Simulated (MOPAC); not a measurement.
# C2H7FSSi (SMILES CS[SiH](C)F): levels of theory compared

Aim: a comparison of 4 runs (MNDO, PM3, PM6, PM7) of C2H7FSSi. 

The calculation is run with MOPAC 23.2.5.

4 further runs of the same task are left out: 2 that didn't finish, 2 set aside as unsound or not needed.

### 1 The system as given

The species is C2H7FSSi (12 atoms), meant as a singlet with charge 0. As SMILES, `CS[SiH](C)F`. Geometry: a rough force-field guess. This is one conformer, not always the lowest.

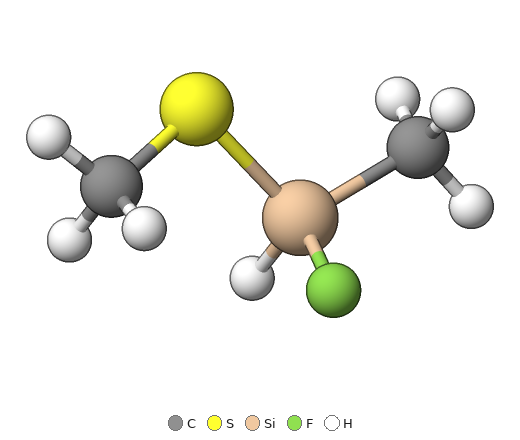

The structure, seen from a chosen angle (carbon grey, sulfur yellow, silicon light orange, fluorine green, hydrogen white).

### 2 Energy and gradient at MNDO (run 1)

Contents of c2h7fssi.mop:

```
MNDO 1SCF BONDS DISP GRADIENTS AUX(PRECISION=6) THREADS=1
C2H7FSSi

C -0.687400 1 2.267000 1 -0.097500 1
S 0.281800 1 1.056200 1 -0.914200 1
Si -0.191400 1 -0.708000 1 0.203300 1
C 1.113800 1 -2.027200 1 -0.210500 1
F -0.020400 1 -0.357700 1 1.755500 1
H -1.795600 1 2.063900 1 -0.172600 1
H -0.425100 1 2.432000 1 0.944300 1
H -0.551900 1 3.288100 1 -0.620800 1
H -1.554100 1 -1.096000 1 -0.023400 1
H 0.842200 1 -2.946000 1 0.391900 1
H 2.058900 1 -1.733200 1 0.028900 1
H 1.006200 1 -2.294400 1 -1.250800 1
```

Run with:

```sh
$ mopac c2h7fssi.mop
```

c2h7fssi.out:

```text
MOPAC v23.2.5
MNDO CALCULATION RESULTS
[...]
           Empirical Formula: C2 H7 S Si F  =    12 atoms
      MOLECULAR POINT GROUP   :   C1
[...]
     SCF FIELD WAS ACHIEVED
[...]
                              SUM =       -109.06425 KCAL/MOL = FINAL HEAT OF FORMATION
          TOTAL ENERGY            =      -1153.64545 EV
          ELECTRONIC ENERGY       =      -3410.48382 EV
          CORE-CORE REPULSION     =       2256.83837 EV
          COSMO AREA              =        140.45 SQUARE ANGSTROMS
          COSMO VOLUME            =        134.11 CUBIC ANGSTROMS
          GRADIENT NORM           =        180.06075          =       51.97906 PER ATOM
          IONIZATION POTENTIAL    =          9.905953 EV
          HOMO LUMO ENERGIES (EV) =         -9.906  0.190
          NO. OF FILLED LEVELS    =         16
          MOLECULAR WEIGHT        =        110.2212         POINT GROUP:  C1
[...]
              NET ATOMIC CHARGES AND DIPOLE CONTRIBUTIONS
  ATOM NO.   TYPE          CHARGE      No. of ELECS.   s-Pop       p-Pop
    1          C          -0.019771        4.0198     1.24929     2.77048
    2          S          -0.353442        6.3534     1.84989     4.50355
    3         Si           1.378300        2.6217     1.01054     1.61116
    4          C          -0.298317        4.2983     1.25104     3.04728
    5          F          -0.495291        7.4953     1.86956     5.62573
    6          H          -0.003923        1.0039     1.00392
    7          H           0.012419        0.9876     0.98758
    8          H           0.024232        0.9758     0.97577
    9          H          -0.289269        1.2893     1.28927
   10          H           0.002273        0.9977     0.99773
   11          H           0.027786        0.9722     0.97221
   12          H           0.015002        0.9850     0.98500
 DIPOLE           X         Y         Z       TOTAL
 POINT-CHG.    -0.768    -1.357    -1.030     1.868
 HYBRID        -0.690     0.042     1.333     1.501
 SUM           -1.458    -1.315     0.303     1.987
[...]
 * JOB ENDED NORMALLY *
[...]
```

Wall time 0.04 s (1 thread of Arm Neoverse N1, shared host).

### 3 Energy and forces at PM3 (run 2)

Contents of job.mop:

```
DISP BONDS GRADIENTS 1SCF PM3 AUX(PRECISION=6) T=10M THREADS=1
C2H7FSSi gradient

C     -0.687400 +1     2.267000 +1    -0.097500 +1
S      0.281800 +1     1.056200 +1    -0.914200 +1
Si    -0.191400 +1    -0.708000 +1     0.203300 +1
C      1.113800 +1    -2.027200 +1    -0.210500 +1
F     -0.020400 +1    -0.357700 +1     1.755500 +1
H     -1.795600 +1     2.063900 +1    -0.172600 +1
H     -0.425100 +1     2.432000 +1     0.944300 +1
H     -0.551900 +1     3.288100 +1    -0.620800 +1
H     -1.554100 +1    -1.096000 +1    -0.023400 +1
H      0.842200 +1    -2.946000 +1     0.391900 +1
H      2.058900 +1    -1.733200 +1     0.028900 +1
H      1.006200 +1    -2.294400 +1    -1.250800 +1
```

Run with:

```sh
$ mopac job.mop
```

job.out:

```text
MOPAC v23.2.5
PM3 CALCULATION RESULTS
[...]
           Empirical Formula: C2 H7 S Si F  =    12 atoms
      MOLECULAR POINT GROUP   :   C1
[...]
     SCF FIELD WAS ACHIEVED
[...]
                              SUM =       -101.55526 KCAL/MOL = FINAL HEAT OF FORMATION
          TOTAL ENERGY            =      -1046.17130 EV
          ELECTRONIC ENERGY       =      -3138.45519 EV
          CORE-CORE REPULSION     =       2092.28390 EV
          COSMO AREA              =        140.45 SQUARE ANGSTROMS
          COSMO VOLUME            =        134.11 CUBIC ANGSTROMS
          GRADIENT NORM           =        146.80000          =       42.37751 PER ATOM
          IONIZATION POTENTIAL    =          8.945602 EV
          HOMO LUMO ENERGIES (EV) =         -8.946 -1.325
          NO. OF FILLED LEVELS    =         16
          MOLECULAR WEIGHT        =        110.2212         POINT GROUP:  C1
[...]
              NET ATOMIC CHARGES AND DIPOLE CONTRIBUTIONS
  ATOM NO.   TYPE          CHARGE      No. of ELECS.   s-Pop       p-Pop
    1          C          -0.203522        4.2035     1.14805     3.05547
    2          S          -0.190437        6.1904     1.90858     4.28185
    3         Si           0.691469        3.3085     0.96285     2.34568
    4          C          -0.284949        4.2849     1.15344     3.13151
    5          F          -0.285395        7.2854     1.59522     5.69018
    6          H           0.062967        0.9370     0.93703
    7          H           0.070071        0.9299     0.92993
    8          H           0.084825        0.9152     0.91518
    9          H          -0.144591        1.1446     1.14459
   10          H           0.061071        0.9389     0.93893
   11          H           0.072261        0.9277     0.92774
   12          H           0.066230        0.9338     0.93377
 DIPOLE           X         Y         Z       TOTAL
 POINT-CHG.    -0.268    -0.921    -0.756     1.221
 HYBRID        -0.889     0.076     1.102     1.418
 SUM           -1.157    -0.845     0.346     1.474
[...]
 * JOB ENDED NORMALLY *
[...]
```

Run time: 0.04 s. Hardware: 1 thread of Arm Neoverse N1, shared host.

Run 3 isn't shown in full; the table further down has it.

### 4 Energy and gradient at PM7 (run 4)

Contents of job.mop:

```
PM7 1SCF DISP GRADIENTS BONDS AUX(PRECISION=9) THREADS=1
C2H7FSSi, PM7

C -0.687400 1 2.267000 1 -0.097500 1
S 0.281800 1 1.056200 1 -0.914200 1
Si -0.191400 1 -0.708000 1 0.203300 1
C 1.113800 1 -2.027200 1 -0.210500 1
F -0.020400 1 -0.357700 1 1.755500 1
H -1.795600 1 2.063900 1 -0.172600 1
H -0.425100 1 2.432000 1 0.944300 1
H -0.551900 1 3.288100 1 -0.620800 1
H -1.554100 1 -1.096000 1 -0.023400 1
H 0.842200 1 -2.946000 1 0.391900 1
H 2.058900 1 -1.733200 1 0.028900 1
H 1.006200 1 -2.294400 1 -1.250800 1
```

Run with:

```sh
$ mopac job.mop
```

job.out:

```text
MOPAC v23.2.5
PM7 CALCULATION RESULTS
[...]
           Empirical Formula: C2 H7 S Si F  =    12 atoms
      MOLECULAR POINT GROUP   :   C1
[...]
     SCF FIELD WAS ACHIEVED
[...]
                              SUM =       -116.75144 KCAL/MOL = FINAL HEAT OF FORMATION
          TOTAL ENERGY            =      -1086.79461 EV
          ELECTRONIC ENERGY       =      -3303.61047 EV
          CORE-CORE REPULSION     =       2216.81586 EV
          COSMO AREA              =        140.45 SQUARE ANGSTROMS
          COSMO VOLUME            =        134.11 CUBIC ANGSTROMS
          GRADIENT NORM           =        128.60460          =       37.12495 PER ATOM
          IONIZATION POTENTIAL    =          8.968986 EV
          HOMO LUMO ENERGIES (EV) =         -8.969 -0.482
          NO. OF FILLED LEVELS    =         16
          MOLECULAR WEIGHT        =        110.2212         POINT GROUP:  C1
[...]
              NET ATOMIC CHARGES AND DIPOLE CONTRIBUTIONS
  ATOM NO.   TYPE          CHARGE      No. of ELECS.   s-Pop       p-Pop       d-Pop
    1          C          -0.515922        4.5159     1.06748     3.44844
    2          S          -0.066964        6.0670     1.87623     4.08872     0.10202
    3         Si           0.315988        3.6840     0.84357     2.60178     0.23866
    4          C          -0.539516        4.5395     1.03833     3.50119
    5          F          -0.345433        7.3454     1.92593     5.41950
    6          H           0.173983        0.8260     0.82602
    7          H           0.176851        0.8231     0.82315
    8          H           0.187677        0.8123     0.81232
    9          H           0.088587        0.9114     0.91141
   10          H           0.180369        0.8196     0.81963
   11          H           0.172530        0.8275     0.82747
   12          H           0.171851        0.8281     0.82815
 DIPOLE           X         Y         Z       TOTAL
 POINT-CHG.    -1.284    -0.779    -2.104     2.585
 HYBRID         0.187     0.516     1.277     1.390
 SUM           -1.097    -0.263    -0.827     1.399
[...]
 * JOB ENDED NORMALLY *
[...]
```

Wall time 0.04 s (1 thread of Arm Neoverse N1, shared host).

### 5 Overview of the runs

| run | level | heat of formation (kcal/mol) | dipole moment (D) | HOMO energy (eV) | LUMO energy (eV) | wall time |
| --- | --- | --- | --- | --- | --- | --- |
| 1 | MNDO | -109.06 | 1.99 | -9.91 | 0.19 | 0.04 s |
| 2 | PM3 | -101.56 | 1.47 | -8.95 | -1.32 | 0.04 s |
| 3 | PM6 | -116.79 | 1.49 | -8.76 | 0.07 | 0.04 s |
| 4 | PM7 | -116.75 | 1.40 | -8.97 | -0.48 | 0.04 s |

### 6 Summary of results

| quantity | value |
| --- | --- |
| run 4: total energy | -39.93897 Eh |
| run 4: dipole moment | 1.40 D |
| run 4: HOMO energy | -8.97 eV |
| run 4: LUMO energy | -0.48 eV |
| run 4: HOMO–LUMO gap | 8.49 eV |
| run 4: dispersion energy | -2.25 kJ/mol |
| run 4: heat of formation at this unrelaxed shape | -116.8 kcal/mol |
| run 4: largest force on an atom | 3.427 eV/Å |

What this shows: The dipole moment (its size) runs from 1.40 D (PM7) to 1.99 D (MNDO). The HOMO–LUMO gap runs from 7.62 eV (PM3) to 10.10 eV (MNDO). Force-field and semi-empirical energies have zeros of their own, so their totals don't compare. All runs together took 0.16 s, the longest 0.04 s.
